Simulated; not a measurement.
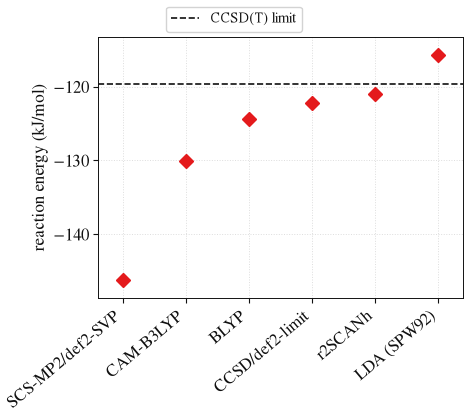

Electronic reaction energy of C₂H₅BO (BC1CO1) + GaH₃O ([OH][GaH2]) → GaBH₄O (B[O][GaH2]) + C₂H₄O (C1CO1) (SMILES in brackets) at several levels (functionals in def2-TZVPP unless a basis is named), isolated molecules at PBE0-D4 triple-zeta geometries, minima by their frequencies, no zero-point or thermal terms. The line is frozen-core CCSD(T) at the basis limit (MP2 extrapolated from triple and quadruple zeta, plus CCSD(T) less MP2 in a smaller set). The distance of SCS-MP2/def2-SVP to the limit includes basis error. The limit lies 4.4 kJ/mol from CCSD(T)/def2-TZVPP, so the line itself is uncertain by a part of that.

Q: What range do the values span, the line included?

A: From −146.2 kJ/mol (SCS-MP2/def2-SVP) to −115.7 kJ/mol (LDA (SPW92)).

Q: Give the values.

A:
| level | kJ/mol | less CCSD(T) limit |
| --- | --- | --- |
| SCS-MP2/def2-SVP | −146.2 | −26.7 |
| CAM-B3LYP | −130.1 | −10.5 |
| BLYP | −124.4 | −4.8 |
| CCSD/def2-limit | −122.2 | −2.6 |
| r2SCANh | −121.0 | −1.4 |
| LDA (SPW92) | −115.7 | 3.9 |
| CCSD(T) limit | −119.6 | 0.0 |

Known limits of this run: no scalar relativity up to krypton; outer-core shells are correlated without core-valence functions, which makes the correlated values less sure.
